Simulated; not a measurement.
## Molecular dynamics, with input and output: CH5Ga (part 1 of 4)

The run: molecular dynamics of CH5Ga. Method and program: RKS B3LYP-D4/def2-SVP.

It belongs to a series of runs on one base structure; here: dynamics from the highest image of the converged band. Figures and captions count atoms from 1; the log counts them from 0 in places.

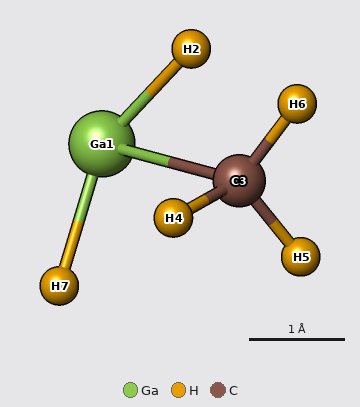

*The structure as given in the input (ball-and-stick view, seen at a tilt; atoms are numbered from 1 in the order of the input). Sticks mark near contacts.*

Bond lengths as drawn: C–Ga 2.36 Å, C–H 1.10 Å and Ga–H 1.55 to 1.56 Å.

### Input
```yaml
crystal:
  periodic: [false, false, false]
  atoms:
    - { symbol: Ga, position_ang: [-0.278222, 0.033843, 0.60655] }
    - { symbol: H, position_ang: [0.882059, 0.360491, 1.579998] }
    - { symbol: C, position_ang: [2.04635, 0.017291, 0.188378] }
    - { symbol: H, position_ang: [2.207333, -1.012684, -0.166484] }
    - { symbol: H, position_ang: [2.130147, 0.737062, -0.640983] }
    - { symbol: H, position_ang: [2.767233, 0.262576, 0.979692] }
    - { symbol: H, position_ang: [-0.544798, -0.398677, -0.869952] }
basis:
  gaussian: { orbitals: def2-SVP }
hamiltonian:
  xc: b3lyp
  dispersion: d4
md:
  timestep: 0.5
  n_steps: 200
  ensemble: nve
  temperature: 300.0
  initial_velocities: maxwell_boltzmann
  seed: 11025
```

Run as:
```bash
dft run input.yaml --threads 1 --pin off --max-ram 2048MiB --backend cpu --events-out ev --progress --plain --runs-dir out
```

### What the program printed
```
Engine: dft, aarch64-unknown-linux-gnu
Functional definition: B3LYP
  parameter a0 = 0.2
  parameter ax = 0.72
  parameter ac = 0.81
  exchange = (1 - a0 - ax)*slater_x + ax*b88_x + a0*exact_x
  correlation = (1 - ac)*vwn_rpa_c + ac*lyp_c
776 factors; integrals over basis functions are off by at most 3.7e-4 eV
mean field evaluation 1: about -53477.7140 eV, gradient 5.9e1 eV
mean field evaluation 2: about -53444.5597 eV, gradient 1.1e2 eV
mean field evaluation 4: about -53486.9751 eV, gradient 8.9e0 eV
mean field evaluation 8: about -53487.3275 eV, gradient 2.1e-1 eV
mean field -53487.32770665 eV, -1965.6230382067 hartree, gradient 2.1e-5 eV, S^2 0.000000; 0 other end points of the search recorded, 0 dependent functions left out
the calculation of the forces begins
reference -53487.32791872 eV, -1965.6230460001 hartree; 21, 21 occupied and 50, 50 virtual orbitals, 776 factors
md step     0: t =     0.00 fs  T =   300.0 K  F+E_penalty+E_count = -53487.48084325 eV  E_kin = 0.193890 eV  conserved = -53487.28695325 eV  (25 SCF iters)
these checks for a lower state are left out or cut short: starts, cluster_reference, orbital_swaps, neighbouring_geometries, increment
776 factors; integrals over basis functions are off by at most 3.9e-4 eV
mean field evaluation 16: about -53487.3174 eV, gradient 7.7e-1 eV
mean field -53487.32270615 eV, -1965.6228544415 hartree, gradient 5.1e-5 eV, S^2 0.000000; 0 other end points of the search recorded, 0 dependent functions left out
the calculation of the forces begins
reference -53487.32291828 eV, -1965.6228622371 hartree; 21, 21 occupied and 50, 50 virtual orbitals, 776 factors
md step     1: t =     0.50 fs  T =   292.3 K  F+E_penalty+E_count = -53487.47575334 eV  E_kin = 0.188882 eV  conserved = -53487.28687175 eV  (27 SCF iters)
[... from here on the SCF iterations and repeated set-up lines of each step are left out, up to the last step ...]
md step     2: t =     1.00 fs  T =   271.8 K  F+E_penalty+E_count = -53487.46225513 eV  E_kin = 0.175651 eV  conserved = -53487.28660405 eV  (27 SCF iters)
md step     3: t =     1.50 fs  T =   245.1 K  F+E_penalty+E_count = -53487.44462073 eV  E_kin = 0.158390 eV  conserved = -53487.28623070 eV  (27 SCF iters)
md step     4: t =     2.00 fs  T =   221.0 K  F+E_penalty+E_count = -53487.42872040 eV  E_kin = 0.142834 eV  conserved = -53487.28588639 eV  (27 SCF iters)
md step     5: t =     2.50 fs  T =   207.7 K  F+E_penalty+E_count = -53487.41992740 eV  E_kin = 0.134222 eV  conserved = -53487.28570571 eV  (27 SCF iters)
md step     6: t =     3.00 fs  T =   209.4 K  F+E_penalty+E_count = -53487.42106347 eV  E_kin = 0.135312 eV  conserved = -53487.28575174 eV  (24 SCF iters)
md step     7: t =     3.50 fs  T =   225.1 K  F+E_penalty+E_count = -53487.43144034 eV  E_kin = 0.145460 eV  conserved = -53487.28598077 eV  (25 SCF iters)
md step     8: t =     4.00 fs  T =   249.5 K  F+E_penalty+E_count = -53487.44751361 eV  E_kin = 0.161241 eV  conserved = -53487.28627215 eV  (26 SCF iters)
md step     9: t =     4.50 fs  T =   275.7 K  F+E_penalty+E_count = -53487.46470896 eV  E_kin = 0.178210 eV  conserved = -53487.28649905 eV  (25 SCF iters)
md step    10: t =     5.00 fs  T =   298.3 K  F+E_penalty+E_count = -53487.47939678 eV  E_kin = 0.192815 eV  conserved = -53487.28658128 eV  (25 SCF iters)
md step    11: t =     5.50 fs  T =   315.2 K  F+E_penalty+E_count = -53487.49019303 eV  E_kin = 0.203695 eV  conserved = -53487.28649815 eV  (25 SCF iters)
md step    12: t =     6.00 fs  T =   328.1 K  F+E_penalty+E_count = -53487.49834346 eV  E_kin = 0.212069 eV  conserved = -53487.28627460 eV  (26 SCF iters)
md step    13: t =     6.50 fs  T =   342.6 K  F+E_penalty+E_count = -53487.50736283 eV  E_kin = 0.221399 eV  conserved = -53487.28596432 eV  (26 SCF iters, 3 dispersion substeps)
md step    14: t =     7.00 fs  T =   366.0 K  F+E_penalty+E_count = -53487.52217748 eV  E_kin = 0.236538 eV  conserved = -53487.28563989 eV  (25 SCF iters, 3 dispersion substeps)
md step    15: t =     7.50 fs  T =   406.3 K  F+E_penalty+E_count = -53487.54795010 eV  E_kin = 0.262566 eV  conserved = -53487.28538371 eV  (25 SCF iters, 3 dispersion substeps)
md step    16: t =     8.00 fs  T =   469.6 K  F+E_penalty+E_count = -53487.58878462 eV  E_kin = 0.303520 eV  conserved = -53487.28526474 eV  (25 SCF iters, 3 dispersion substeps)
md step    17: t =     8.50 fs  T =   559.1 K  F+E_penalty+E_count = -53487.64665312 eV  E_kin = 0.361339 eV  conserved = -53487.28531381 eV  (27 SCF iters, 3 dispersion substeps)
md step    18: t =     9.00 fs  T =   673.7 K  F+E_penalty+E_count = -53487.72093122 eV  E_kin = 0.435422 eV  conserved = -53487.28550885 eV  (27 SCF iters, 3 dispersion substeps)
md step    19: t =     9.50 fs  T =   809.2 K  F+E_penalty+E_count = -53487.80875877 eV  E_kin = 0.522976 eV  conserved = -53487.28578296 eV  (26 SCF iters, 3 dispersion substeps)
md step    20: t =    10.00 fs  T =   959.4 K  F+E_penalty+E_count = -53487.90609880 eV  E_kin = 0.620048 eV  conserved = -53487.28605094 eV  (27 SCF iters, 3 dispersion substeps)
md step    21: t =    10.50 fs  T =  1118.4 K  F+E_penalty+E_count = -53488.00909232 eV  E_kin = 0.722854 eV  conserved = -53487.28623840 eV  (27 SCF iters, 3 dispersion substeps)
md step    22: t =    11.00 fs  T =  1282.6 K  F+E_penalty+E_count = -53488.11524880 eV  E_kin = 0.828945 eV  conserved = -53487.28630359 eV  (30 SCF iters, 3 dispersion substeps)
md step    23: t =    11.50 fs  T =  1451.1 K  F+E_penalty+E_count = -53488.22410381 eV  E_kin = 0.937849 eV  conserved = -53487.28625447 eV  (30 SCF iters, 3 dispersion substeps)
md step    24: t =    12.00 fs  T =  1626.1 K  F+E_penalty+E_count = -53488.33708757 eV  E_kin = 1.050934 eV  conserved = -53487.28615347 eV  (30 SCF iters, 3 dispersion substeps)
md step    25: t =    12.50 fs  T =  1811.0 K  F+E_penalty+E_count = -53488.45652693 eV  E_kin = 1.170422 eV  conserved = -53487.28610458 eV  (26 SCF iters, 3 dispersion substeps)
md step    26: t =    13.00 fs  T =  2008.0 K  F+E_penalty+E_count = -53488.58401112 eV  E_kin = 1.297799 eV  conserved = -53487.28621254 eV  (25 SCF iters, 3 dispersion substeps)
md step    27: t =    13.50 fs  T =  2216.1 K  F+E_penalty+E_count = -53488.71876356 eV  E_kin = 1.432238 eV  conserved = -53487.28652531 eV  (25 SCF iters, 3 dispersion substeps)
md step    28: t =    14.00 fs  T =  2429.0 K  F+E_penalty+E_count = -53488.85687640 eV  E_kin = 1.569875 eV  conserved = -53487.28700134 eV  (25 SCF iters, 3 dispersion substeps)
md step    29: t =    14.50 fs  T =  2637.1 K  F+E_penalty+E_count = -53488.99189428 eV  E_kin = 1.704366 eV  conserved = -53487.28752809 eV  (25 SCF iters, 3 dispersion substeps)
md step    30: t =    15.00 fs  T =  2829.1 K  F+E_penalty+E_count = -53489.11645213 eV  E_kin = 1.828468 eV  conserved = -53487.28798436 eV  (25 SCF iters, 3 dispersion substeps)
md step    31: t =    15.50 fs  T =  2995.2 K  F+E_penalty+E_count = -53489.22411210 eV  E_kin = 1.935822 eV  conserved = -53487.28829009 eV  (25 SCF iters, 3 dispersion substeps)
md step    32: t =    16.00 fs  T =  3128.9 K  F+E_penalty+E_count = -53489.31064975 eV  E_kin = 2.022234 eV  conserved = -53487.28841585 eV  (25 SCF iters, 3 dispersion substeps)
md step    33: t =    16.50 fs  T =  3227.9 K  F+E_penalty+E_count = -53489.37456259 eV  E_kin = 2.086190 eV  conserved = -53487.28837279 eV  (25 SCF iters, 3 dispersion substeps)
md step    34: t =    17.00 fs  T =  3293.7 K  F+E_penalty+E_count = -53489.41693092 eV  E_kin = 2.128731 eV  conserved = -53487.28819970 eV  (25 SCF iters, 3 dispersion substeps)
md step    35: t =    17.50 fs  T =  3331.1 K  F+E_penalty+E_count = -53489.44083471 eV  E_kin = 2.152885 eV  conserved = -53487.28795018 eV  (25 SCF iters, 3 dispersion substeps)
md step    36: t =    18.00 fs  T =  3346.5 K  F+E_penalty+E_count = -53489.45050441 eV  E_kin = 2.162815 eV  conserved = -53487.28768902 eV  (25 SCF iters, 3 dispersion substeps)
md step    37: t =    18.50 fs  T =  3346.4 K  F+E_penalty+E_count = -53489.45028911 eV  E_kin = 2.162804 eV  conserved = -53487.28748543 eV  (23 SCF iters, 3 dispersion substeps)
md step    38: t =    19.00 fs  T =  3336.2 K  F+E_penalty+E_count = -53489.44357345 eV  E_kin = 2.156177 eV  conserved = -53487.28739654 eV  (24 SCF iters, 3 dispersion substeps)
md step    39: t =    19.50 fs  T =  3318.1 K  F+E_penalty+E_count = -53489.43191729 eV  E_kin = 2.144476 eV  conserved = -53487.28744147 eV  (24 SCF iters, 3 dispersion substeps)
md step    40: t =    20.00 fs  T =  3291.3 K  F+E_penalty+E_count = -53489.41475566 eV  E_kin = 2.127160 eV  conserved = -53487.28759587 eV  (24 SCF iters, 3 dispersion substeps)
md step    41: t =    20.50 fs  T =  3252.4 K  F+E_penalty+E_count = -53489.38979967 eV  E_kin = 2.102003 eV  conserved = -53487.28779650 eV  (22 SCF iters, 3 dispersion substeps)
md step    42: t =    21.00 fs  T =  3196.8 K  F+E_penalty+E_count = -53489.35403752 eV  E_kin = 2.066077 eV  conserved = -53487.28796042 eV  (22 SCF iters, 3 dispersion substeps)
md step    43: t =    21.50 fs  T =  3120.9 K  F+E_penalty+E_count = -53489.30504208 eV  E_kin = 2.017033 eV  conserved = -53487.28800950 eV  (22 SCF iters, 3 dispersion substeps)
md step    44: t =    22.00 fs  T =  3023.9 K  F+E_penalty+E_count = -53489.24221414 eV  E_kin = 1.954322 eV  conserved = -53487.28789192 eV  (23 SCF iters, 3 dispersion substeps)
md step    45: t =    22.50 fs  T =  2908.8 K  F+E_penalty+E_count = -53489.16757467 eV  E_kin = 1.879967 eV  conserved = -53487.28760806 eV  (23 SCF iters, 3 dispersion substeps)
md step    46: t =    23.00 fs  T =  2782.7 K  F+E_penalty+E_count = -53489.08571136 eV  E_kin = 1.798482 eV  conserved = -53487.28722930 eV  (23 SCF iters, 3 dispersion substeps)
md step    47: t =    23.50 fs  T =  2654.7 K  F+E_penalty+E_count = -53489.00262249 eV  E_kin = 1.715734 eV  conserved = -53487.28688819 eV  (22 SCF iters, 3 dispersion substeps)
md step    48: t =    24.00 fs  T =  2532.8 K  F+E_penalty+E_count = -53488.92366427 eV  E_kin = 1.636943 eV  conserved = -53487.28672173 eV  (23 SCF iters, 3 dispersion substeps)
md step    49: t =    24.50 fs  T =  2421.0 K  F+E_penalty+E_count = -53488.85147995 eV  E_kin = 1.564687 eV  conserved = -53487.28679272 eV  (22 SCF iters, 3 dispersion substeps)
md step    50: t =    25.00 fs  T =  2317.8 K  F+E_penalty+E_count = -53488.78507186 eV  E_kin = 1.498025 eV  conserved = -53487.28704735 eV  (23 SCF iters, 3 dispersion substeps)
md step    51: t =    25.50 fs  T =  2217.7 K  F+E_penalty+E_count = -53488.72062091 eV  E_kin = 1.433273 eV  conserved = -53487.28734828 eV  (23 SCF iters, 3 dispersion substeps)
md step    52: t =    26.00 fs  T =  2113.6 K  F+E_penalty+E_count = -53488.65357307 eV  E_kin = 1.366019 eV  conserved = -53487.28755383 eV  (22 SCF iters, 3 dispersion substeps)
md step    53: t =    26.50 fs  T =  2001.0 K  F+E_penalty+E_count = -53488.58084204 eV  E_kin = 1.293265 eV  conserved = -53487.28757685 eV  (23 SCF iters, 3 dispersion substeps)
md step    54: t =    27.00 fs  T =  1879.6 K  F+E_penalty+E_count = -53488.50220900 eV  E_kin = 1.214811 eV  conserved = -53487.28739846 eV  (23 SCF iters, 3 dispersion substeps)
md step    55: t =    27.50 fs  T =  1754.0 K  F+E_penalty+E_count = -53488.42066649 eV  E_kin = 1.133616 eV  conserved = -53487.28705097 eV  (23 SCF iters, 3 dispersion substeps)
md step    56: t =    28.00 fs  T =  1632.9 K  F+E_penalty+E_count = -53488.34192622 eV  E_kin = 1.055332 eV  conserved = -53487.28659442 eV  (23 SCF iters, 3 dispersion substeps)
md step    57: t =    28.50 fs  T =  1527.6 K  F+E_penalty+E_count = -53488.27340634 eV  E_kin = 0.987292 eV  conserved = -53487.28611465 eV  (23 SCF iters, 3 dispersion substeps)
md step    58: t =    29.00 fs  T =  1450.0 K  F+E_penalty+E_count = -53488.22285400 eV  E_kin = 0.937144 eV  conserved = -53487.28571012 eV  (23 SCF iters, 3 dispersion substeps)
md step    59: t =    29.50 fs  T =  1410.0 K  F+E_penalty+E_count = -53488.19677465 eV  E_kin = 0.911298 eV  conserved = -53487.28547625 eV  (24 SCF iters, 3 dispersion substeps)
md step    60: t =    30.00 fs  T =  1413.4 K  F+E_penalty+E_count = -53488.19894917 eV  E_kin = 0.913471 eV  conserved = -53487.28547790 eV  (24 SCF iters, 3 dispersion substeps)
md step    61: t =    30.50 fs  T =  1460.2 K  F+E_penalty+E_count = -53488.22947464 eV  E_kin = 0.943753 eV  conserved = -53487.28572205 eV  (23 SCF iters, 3 dispersion substeps)
md step    62: t =    31.00 fs  T =  1545.0 K  F+E_penalty+E_count = -53488.28470658 eV  E_kin = 0.998553 eV  conserved = -53487.28615407 eV  (24 SCF iters, 3 dispersion substeps)
md step    63: t =    31.50 fs  T =  1657.9 K  F+E_penalty+E_count = -53488.35815504 eV  E_kin = 1.071477 eV  conserved = -53487.28667758 eV  (24 SCF iters, 3 dispersion substeps)
md step    64: t =    32.00 fs  T =  1786.9 K  F+E_penalty+E_count = -53488.44204949 eV  E_kin = 1.154870 eV  conserved = -53487.28717900 eV  (23 SCF iters, 3 dispersion substeps)
md step    65: t =    32.50 fs  T =  1921.1 K  F+E_penalty+E_count = -53488.52915780 eV  E_kin = 1.241607 eV  conserved = -53487.28755128 eV  (23 SCF iters, 3 dispersion substeps)
md step    66: t =    33.00 fs  T =  2052.8 K  F+E_penalty+E_count = -53488.61445048 eV  E_kin = 1.326728 eV  conserved = -53487.28772288 eV  (23 SCF iters, 3 dispersion substeps)
md step    67: t =    33.50 fs  T =  2179.3 K  F+E_penalty+E_count = -53488.69615984 eV  E_kin = 1.408477 eV  conserved = -53487.28768331 eV  (23 SCF iters, 3 dispersion substeps)
md step    68: t =    34.00 fs  T =  2302.8 K  F+E_penalty+E_count = -53488.77577993 eV  E_kin = 1.488273 eV  conserved = -53487.28750673 eV  (23 SCF iters, 3 dispersion substeps)
md step    69: t =    34.50 fs  T =  2428.3 K  F+E_penalty+E_count = -53488.85676179 eV  E_kin = 1.569433 eV  conserved = -53487.28732838 eV  (22 SCF iters, 3 dispersion substeps)
md step    70: t =    35.00 fs  T =  2560.8 K  F+E_penalty+E_count = -53488.94230960 eV  E_kin = 1.655024 eV  conserved = -53487.28728573 eV  (22 SCF iters, 3 dispersion substeps)
md step    71: t =    35.50 fs  T =  2701.2 K  F+E_penalty+E_count = -53489.03322677 eV  E_kin = 1.745771 eV  conserved = -53487.28745534 eV  (22 SCF iters, 3 dispersion substeps)
md step    72: t =    36.00 fs  T =  2845.3 K  F+E_penalty+E_count = -53489.12673225 eV  E_kin = 1.838896 eV  conserved = -53487.28783671 eV  (22 SCF iters, 3 dispersion substeps)
md step    73: t =    36.50 fs  T =  2983.4 K  F+E_penalty+E_count = -53489.21654947 eV  E_kin = 1.928187 eV  conserved = -53487.28836227 eV  (22 SCF iters, 3 dispersion substeps)
md step    74: t =    37.00 fs  T =  3102.5 K  F+E_penalty+E_count = -53489.29408417 eV  E_kin = 2.005171 eV  conserved = -53487.28891329 eV  (22 SCF iters, 3 dispersion substeps)
md step    75: t =    37.50 fs  T =  3188.9 K  F+E_penalty+E_count = -53489.35036289 eV  E_kin = 2.061017 eV  conserved = -53487.28934614 eV  (22 SCF iters, 3 dispersion substeps)
md step    76: t =    38.00 fs  T =  3231.8 K  F+E_penalty+E_count = -53489.37826523 eV  E_kin = 2.088724 eV  conserved = -53487.28954107 eV  (22 SCF iters, 3 dispersion substeps)
md step    77: t =    38.50 fs  T =  3225.9 K  F+E_penalty+E_count = -53489.37433754 eV  E_kin = 2.084891 eV  conserved = -53487.28944676 eV  (24 SCF iters, 3 dispersion substeps)
md step    78: t =    39.00 fs  T =  3172.6 K  F+E_penalty+E_count = -53489.33953122 eV  E_kin = 2.050431 eV  conserved = -53487.28910041 eV  (24 SCF iters, 3 dispersion substeps)
md step    79: t =    39.50 fs  T =  3079.1 K  F+E_penalty+E_count = -53489.27861311 eV  E_kin = 1.990004 eV  conserved = -53487.28860956 eV  (23 SCF iters, 3 dispersion substeps)
md step    80: t =    40.00 fs  T =  2956.0 K  F+E_penalty+E_count = -53489.19854403 eV  E_kin = 1.910444 eV  conserved = -53487.28810037 eV  (23 SCF iters, 3 dispersion substeps)
md step    81: t =    40.50 fs  T =  2814.3 K  F+E_penalty+E_count = -53489.10656409 eV  E_kin = 1.818890 eV  conserved = -53487.28767411 eV  (24 SCF iters, 3 dispersion substeps)
md step    82: t =    41.00 fs  T =  2663.4 K  F+E_penalty+E_count = -53489.00869982 eV  E_kin = 1.721323 eV  conserved = -53487.28737668 eV  (25 SCF iters, 3 dispersion substeps)
md step    83: t =    41.50 fs  T =  2509.5 K  F+E_penalty+E_count = -53488.90908749 eV  E_kin = 1.621886 eV  conserved = -53487.28720175 eV  (25 SCF iters, 3 dispersion substeps)
md step    84: t =    42.00 fs  T =  2356.5 K  F+E_penalty+E_count = -53488.81009745 eV  E_kin = 1.522991 eV  conserved = -53487.28710604 eV  (24 SCF iters, 3 dispersion substeps)
md step    85: t =    42.50 fs  T =  2206.4 K  F+E_penalty+E_count = -53488.71300227 eV  E_kin = 1.425971 eV  conserved = -53487.28703105 eV  (25 SCF iters, 3 dispersion substeps)
md step    86: t =    43.00 fs  T =  2060.9 K  F+E_penalty+E_count = -53488.61886008 eV  E_kin = 1.331939 eV  conserved = -53487.28692075 eV  (25 SCF iters, 3 dispersion substeps)
md step    87: t =    43.50 fs  T =  1922.7 K  F+E_penalty+E_count = -53488.52935299 eV  E_kin = 1.242617 eV  conserved = -53487.28673561 eV  (25 SCF iters, 3 dispersion substeps)
md step    88: t =    44.00 fs  T =  1796.2 K  F+E_penalty+E_count = -53488.44737218 eV  E_kin = 1.160906 eV  conserved = -53487.28646618 eV  (24 SCF iters, 3 dispersion substeps)
md step    89: t =    44.50 fs  T =  1688.0 K  F+E_penalty+E_count = -53488.37713251 eV  E_kin = 1.090984 eV  conserved = -53487.28614888 eV  (24 SCF iters, 3 dispersion substeps)
md step    90: t =    45.00 fs  T =  1605.6 K  F+E_penalty+E_count = -53488.32359512 eV  E_kin = 1.037727 eV  conserved = -53487.28586823 eV  (25 SCF iters, 3 dispersion substeps)
md step    91: t =    45.50 fs  T =  1555.7 K  F+E_penalty+E_count = -53488.29117052 eV  E_kin = 1.005441 eV  conserved = -53487.28572914 eV  (25 SCF iters, 3 dispersion substeps)
md step    92: t =    46.00 fs  T =  1541.5 K  F+E_penalty+E_count = -53488.28209931 eV  E_kin = 0.996293 eV  conserved = -53487.28580588 eV  (25 SCF iters, 3 dispersion substeps)
md step    93: t =    46.50 fs  T =  1561.5 K  F+E_penalty+E_count = -53488.29528694 eV  E_kin = 1.009192 eV  conserved = -53487.28609491 eV  (25 SCF iters, 3 dispersion substeps)
md step    94: t =    47.00 fs  T =  1608.8 K  F+E_penalty+E_count = -53488.32629758 eV  E_kin = 1.039778 eV  conserved = -53487.28651917 eV  (25 SCF iters, 3 dispersion substeps)
md step    95: t =    47.50 fs  T =  1673.4 K  F+E_penalty+E_count = -53488.36852053 eV  E_kin = 1.081548 eV  conserved = -53487.28697219 eV  (25 SCF iters, 3 dispersion substeps)
md step    96: t =    48.00 fs  T =  1744.5 K  F+E_penalty+E_count = -53488.41483533 eV  E_kin = 1.127465 eV  conserved = -53487.28737055 eV  (25 SCF iters, 3 dispersion substeps)
md step    97: t =    48.50 fs  T =  1812.3 K  F+E_penalty+E_count = -53488.45896121 eV  E_kin = 1.171279 eV  conserved = -53487.28768217 eV  (25 SCF iters, 3 dispersion substeps)
md step    98: t =    49.00 fs  T =  1869.3 K  F+E_penalty+E_count = -53488.49605643 eV  E_kin = 1.208135 eV  conserved = -53487.28792132 eV  (24 SCF iters, 3 dispersion substeps)
md step    99: t =    49.50 fs  T =  1910.1 K  F+E_penalty+E_count = -53488.52259720 eV  E_kin = 1.234468 eV  conserved = -53487.28812966 eV  (25 SCF iters, 3 dispersion substeps)
md step   100: t =    50.00 fs  T =  1930.2 K  F+E_penalty+E_count = -53488.53582104 eV  E_kin = 1.247469 eV  conserved = -53487.28835154 eV  (25 SCF iters, 3 dispersion substeps)
md step   101: t =    50.50 fs  T =  1925.6 K  F+E_penalty+E_count = -53488.53312621 eV  E_kin = 1.244521 eV  conserved = -53487.28860503 eV  (25 SCF iters, 3 dispersion substeps)
```

Time and hardware: the B3LYP-D4/def2-SVP dynamics run behind this (7 atoms in its input) took 6.9 min on one thread of Arm Neoverse V1, with a peak memory of 0.13 GiB. The host was shared, so the time is rough. The program was a development build.
